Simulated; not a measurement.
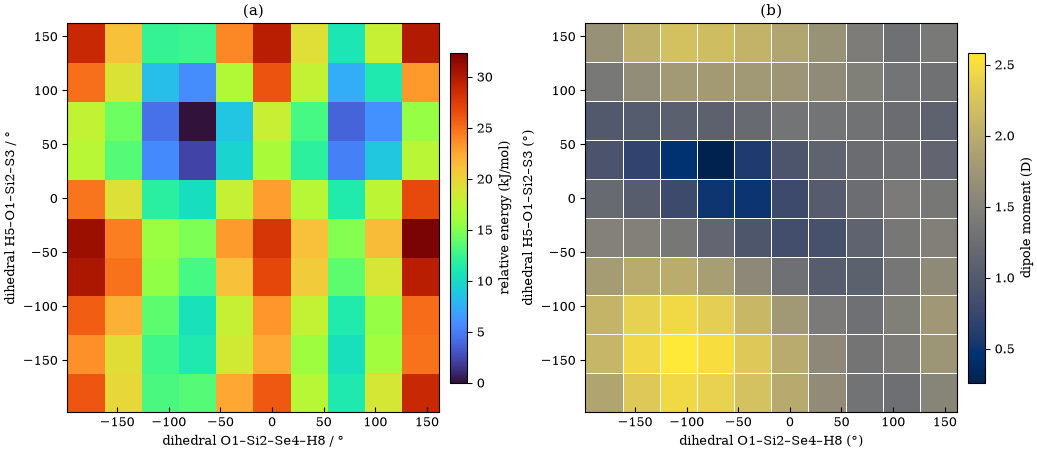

H4OSSeSi, SMILES O[SiH](S)[SeH]. First axis: dihedral O1–Si2–Se4–H8. Second axis: dihedral H5–O1–Si2–S3. Nothing is relaxed (all other coordinates rigid). The scan uses a 10 × 10 grid. Points are written as (first, second). All energies are given in kJ/mol relative to the lowest grid point. Computed with RKS PBE0-D4/def2-SVP.

Panel (a) is the energy; panel (b) is the computed dipole moment, in D.

Drawn: one coloured cell a grid point.

How does the dipole moment vary over the map, and what is it at the lowest grid point?

Leaving out the highest fifth of the energies, it runs from 0.26 D at (−72°, 36°) to 2.58 D at (−108°, −144°). At the lowest grid point, (−72°, 72°), it is 1.09 D.

```tsv
dihedral H5–O1–Si2–S3 ↓, dihedral O1–Si2–Se4–H8 →	−180	−144	−108	−72	−36	0	36	72	108	144
144	1.68	2.04	2.21	2.17	2.06	1.92	1.69	1.43	1.28	1.39
108	1.39	1.63	1.78	1.79	1.78	1.73	1.61	1.46	1.32	1.29
72	0.98	1.02	1.07	1.09	1.21	1.32	1.32	1.30	1.22	1.10
36	0.92	0.70	0.46	0.26	0.58	0.94	1.11	1.23	1.28	1.15
0	1.21	1.03	0.79	0.51	0.50	0.79	1.02	1.25	1.41	1.37
−36	1.49	1.48	1.37	1.15	0.94	0.84	0.88	1.11	1.37	1.47
−72	1.81	1.98	1.99	1.83	1.59	1.28	1.04	1.08	1.35	1.60
−108	2.08	2.37	2.46	2.34	2.12	1.77	1.41	1.28	1.46	1.76
−144	2.10	2.45	2.58	2.50	2.30	1.98	1.58	1.34	1.42	1.72
−180	1.91	2.29	2.45	2.38	2.22	1.98	1.62	1.32	1.27	1.52
```

Timing: the run behind this (8 atoms in its input) took 15 min of wall time on one thread of Arm Neoverse V1. Launch command: `dft run input.yaml --threads 1 --pin off --max-ram 2560MiB --backend cpu --events-out ev --progress --plain --runs-dir out`. The host was shared, and the program was a development build.
